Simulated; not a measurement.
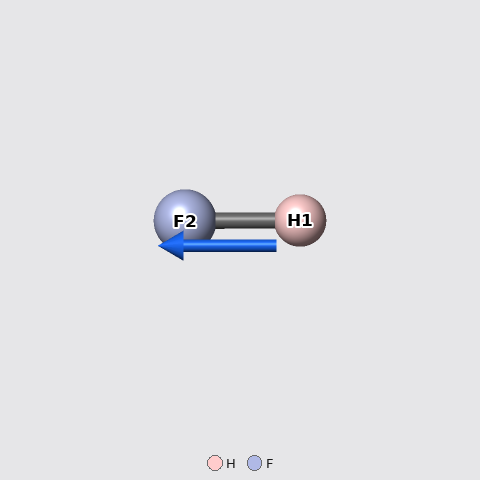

The arrows show one normal mode. Harmonic vibrations computed with RKS PBE0-D4/def2-TZVP at a stationary point of the same level.

Describe the motion.

Mostly F–H stretching.

Estimate its harmonic wavenumber.

4153 cm⁻¹; it is mode 1 of 1 counted from the lowest.

Cost: the PBE0-D4/def2-TZVP vibrational analysis behind this (2 atoms in its input) took 0.85 s on 8 threads of Intel Xeon at 2.6 GHz. The host was shared, and the program was a development build.
